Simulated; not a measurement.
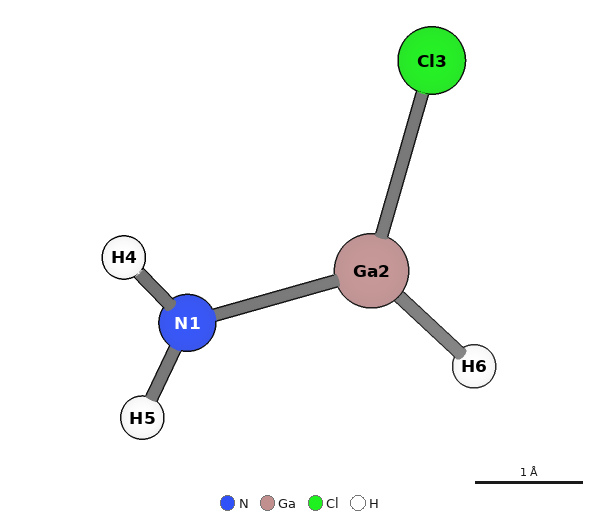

Simulated data, not a measurement (program: the program).

Orthographic view with a scale bar. Geometry: relaxed with PBE0-D4/def2-TZVP with one coordinate held away from its value at the minimum.

Write Cartesian coordinates in Å in the frame of the picture: x to the right, y up, z towards the viewer, origin at the mean of the atomic positions.

```xyz
6
ClGaH3N
N   -0.95  -0.38   0.24
Ga   0.78   0.11  -0.29
Cl   1.34   2.08   0.34
H   -1.54   0.24   0.78
H   -1.37  -1.26   0.03
H    1.74  -0.78  -1.11
```

Cost: the run behind this (6 atoms in its input) took 11 s (wall time) on 2 threads (processor not recorded). The program was a development build.
